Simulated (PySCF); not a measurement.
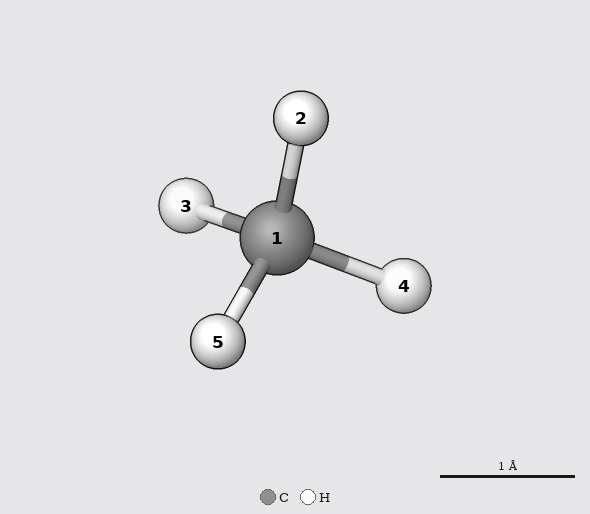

Atoms carry their numbers in the input. The geometry was computed by an optimisation with PBE0-D4/def2-TZVP. No frequency run is at hand to confirm it as a minimum.

Estimate the angles H2–C1–H3.

```json
{"angle": "H2–C1–H3", "degrees": "109.5"}
```

Cost: a run of the PBE0-D4/def2-TZVP relaxation behind this (5 atoms in its input) took 3.3 s of wall time on 4 threads of Intel Xeon Platinum 8259CL. The host was shared with other jobs, which can slow a run.
